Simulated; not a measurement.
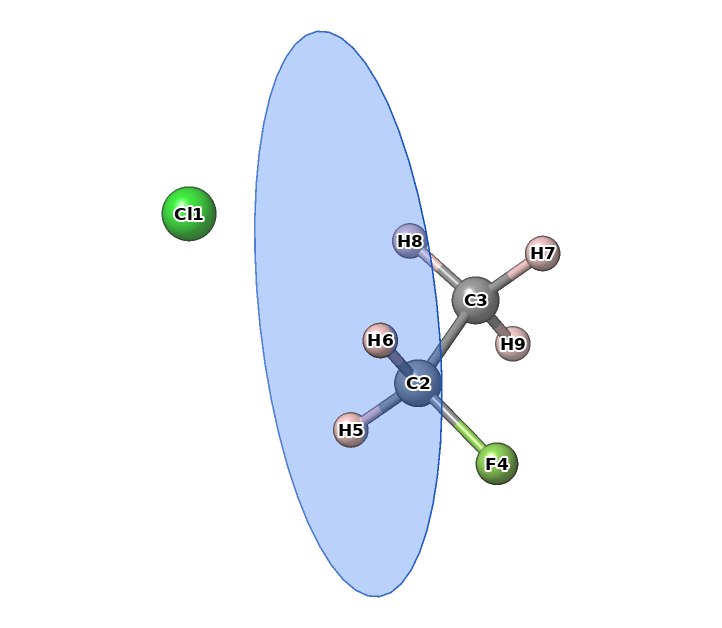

A disc through the centre of mass is drawn in. Depth is shown by fading: the farther an atom, the more it takes the colour of the background. State: charge −1, singlet. The computed structure is the end point of a PBE0-D4/def2-TZVPD optimisation.

### Is the plane of the disc a mirror plane of the structure?

No. The point group is Cs, with 1 mirror plane, and this plane isn't one of its mirror planes.

Time and hardware: the PBE0-D4/def2-TZVPD run behind this (9 atoms in its input) took 59 s on 4 threads of Arm Neoverse V1. The host was shared, so the time is rough. The program was a development build.
